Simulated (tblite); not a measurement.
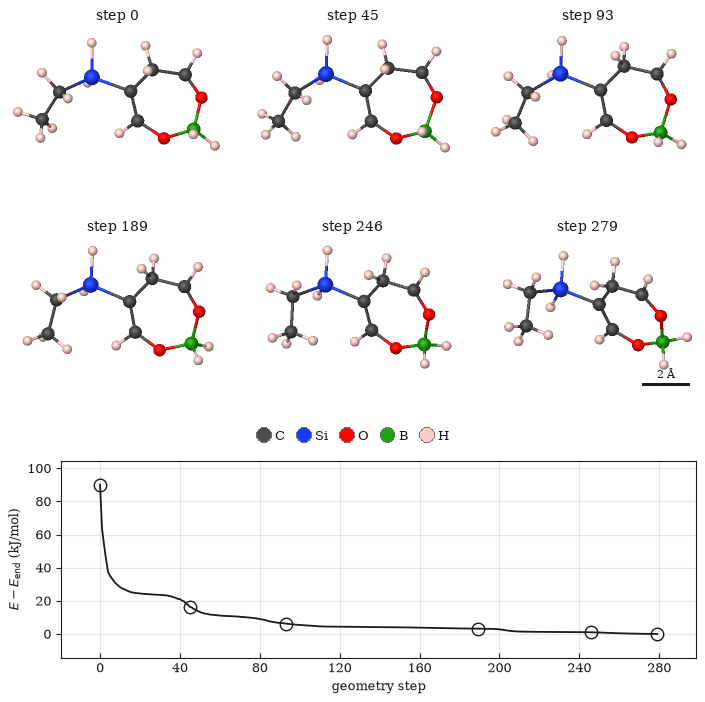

Frames of a relaxation of C6H13BO2Si, marked on the history of the run. Style: ball-and-stick. Shown face on.

Method: GFN2-xTB geometry optimisation, gas phase (tblite). 

> What happens along the run?

An H atom moves most after the best rigid fit: 2.50 Å. By element the largest moves are H 2.50 Å, C 1.24 Å, O 1.03 Å, Si 0.57 Å, B 0.43 Å. Among the contacts that change: C–O 1.372 → 1.307 Å, C–Si 1.847 → 1.911 Å, B–O 1.431 → 1.486 Å, C–O 1.200 → 1.240 Å. Bond angles that change, for instance: C–C–C 112.5° → 122.9°, O–B–H 112.3° → 103.5°, C–C–H 114.3° → 105.6°. Among other motions, torsion angles change about C–C by about 55°, C–C by about 50°, B–O by about 45°. Over 279 geometry steps the energy falls by 90.1 kJ/mol. Cost: 2.9 s on 1 thread of Arm Neoverse V1, with other jobs on the host. From step 0 to 45: an H atom moves most (0.73 Å), energy −73.7 kJ/mol. From step 45 to 93: H atoms move most (0.70 Å), energy −10.1 kJ/mol. From step 93 to 189: H atoms move most (0.67 Å), energy −3.03 kJ/mol. From step 189 to 246: an H atom moves most (0.78 Å), energy −2.24 kJ/mol. From step 246 to 279: an H atom moves most (0.71 Å), energy −1.01 kJ/mol.

```json
{"step": "0", "E − E(0), kJ/mol": "0.00"}
{"step": "1", "E − E(0), kJ/mol": "-26.53"}
{"step": "2", "E − E(0), kJ/mol": "-36.33"}
{"step": "3", "E − E(0), kJ/mol": "-44.90"}
{"step": "4", "E − E(0), kJ/mol": "-52.83"}
{"step": "5", "E − E(0), kJ/mol": "-54.99"}
{"step": "6", "E − E(0), kJ/mol": "-56.70"}
{"step": "7", "E − E(0), kJ/mol": "-58.40"}
{"step": "8", "E − E(0), kJ/mol": "-59.76"}
{"step": "9", "E − E(0), kJ/mol": "-60.81"}
{"step": "10", "E − E(0), kJ/mol": "-61.80"}
{"step": "24", "E − E(0), kJ/mol": "-66.15"}
{"step": "38", "E − E(0), kJ/mol": "-68.41"}
{"step": "52", "E − E(0), kJ/mol": "-77.64"}
{"step": "67", "E − E(0), kJ/mol": "-79.46"}
{"step": "81", "E − E(0), kJ/mol": "-81.34"}
{"step": "95", "E − E(0), kJ/mol": "-84.13"}
{"step": "109", "E − E(0), kJ/mol": "-85.45"}
{"step": "123", "E − E(0), kJ/mol": "-85.84"}
{"step": "137", "E − E(0), kJ/mol": "-86.00"}
{"step": "152", "E − E(0), kJ/mol": "-86.13"}
{"step": "166", "E − E(0), kJ/mol": "-86.49"}
{"step": "180", "E − E(0), kJ/mol": "-86.78"}
{"step": "194", "E − E(0), kJ/mol": "-86.94"}
{"step": "208", "E − E(0), kJ/mol": "-88.56"}
{"step": "222", "E − E(0), kJ/mol": "-88.89"}
{"step": "237", "E − E(0), kJ/mol": "-89.00"}
{"step": "251", "E − E(0), kJ/mol": "-89.26"}
{"step": "265", "E − E(0), kJ/mol": "-89.86"}
{"step": "279", "E − E(0), kJ/mol": "-90.11"}
```
